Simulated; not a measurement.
# Ti₂CF₂: vibrational heat capacity

A single layer of Ti₂CF₂ with a hexagonal cell, 4.7 Å from its lowest to its highest nuclei, a = 3.017 Å in the plane. The phonons behind the curve were computed with PBEsol by linear response on a 4 × 4 × 1 mesh of wavevectors.

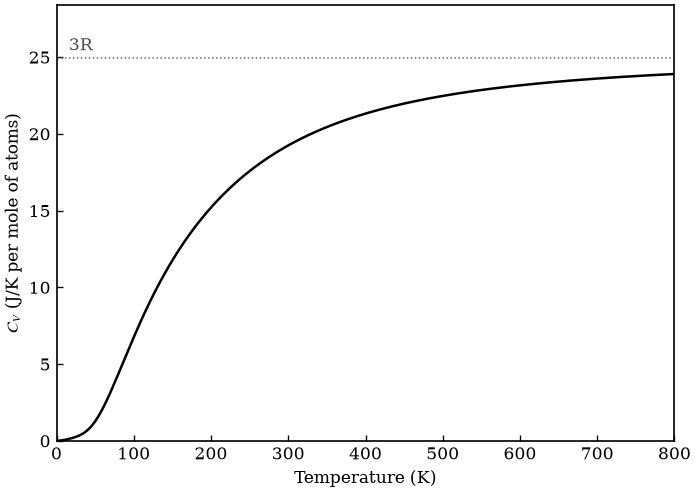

At 300 K the heat capacity is 19.2 J/K per mole of atoms, 77 % of the classical 3R = 24.9. Half of 3R is reached at 159 K and 90 % at 497 K. The highest phonon frequency is 707 cm⁻¹, which corresponds to 1017 K: far below that temperature the stiffest modes are hardly excited. All of this is harmonic, at constant volume.

The run (DFPT phonons, PBEsol, Ti2CF2, 5 atoms, k-mesh 20×20×1, cutoff 420 eV, q-mesh 4×4×1) took 12 min on 8 threads of Arm Neoverse V2, shared host.
